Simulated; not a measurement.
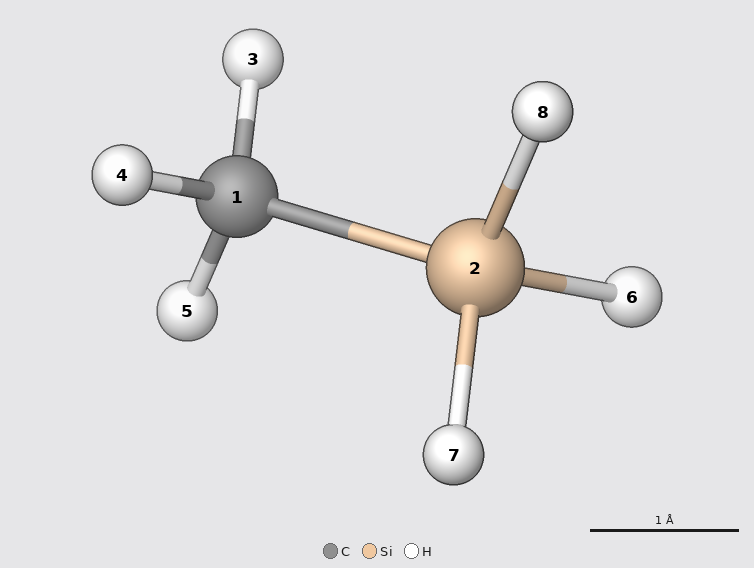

The geometry was computed by an optimisation with PBE0-D4/def2-TZVP. No frequency run is at hand to confirm it as a minimum.

### Describe the coordination of atom 2.

Si2 has 4 neighbours (C1 at 1.87, H6 at 1.49, H7 at 1.49, H8 at 1.49 Å); the arrangement is tetrahedral.

### Describe the coordination of atom 1.

C1 has 4 neighbours (Si2 at 1.87, H3 at 1.09, H4 at 1.09, H5 at 1.09 Å); the arrangement is tetrahedral.

Time and hardware: the PBE0-D4/def2-TZVP relaxation behind this (8 atoms in its input) took 3.1 s of wall time on 4 threads of Arm Neoverse V2. The host was shared with other jobs. The program was a development build.
